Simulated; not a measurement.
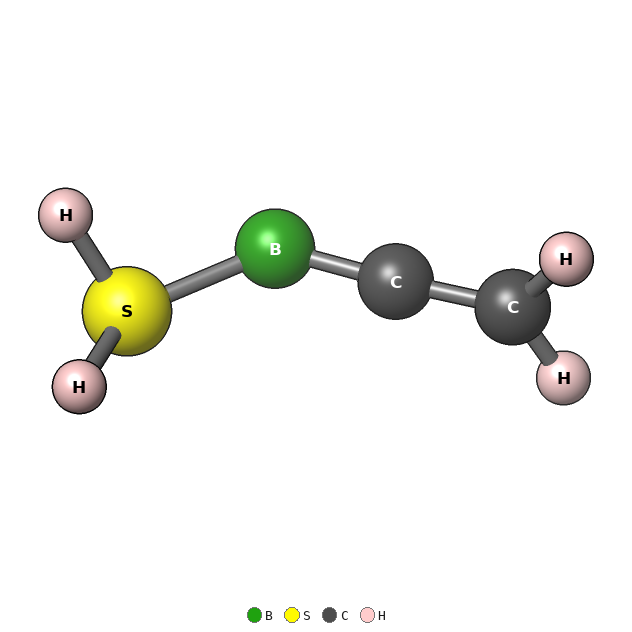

The species has charge −1 and is a spin singlet. The geometry was computed by an optimisation with PBE0-D4/def2-TZVPD. No frequency run is at hand to confirm it as a minimum. Method: RKS B3LYP-D4/def2-TZVPPD.

### What is the dispersion correction?

−27.8 kJ/mol.

Time and hardware: the B3LYP-D4/def2-TZVPPD run behind this (8 atoms in its input) took 7 s of wall time on 2 threads of Arm Neoverse N1. The host was shared, so the time is rough. The program was a development build.
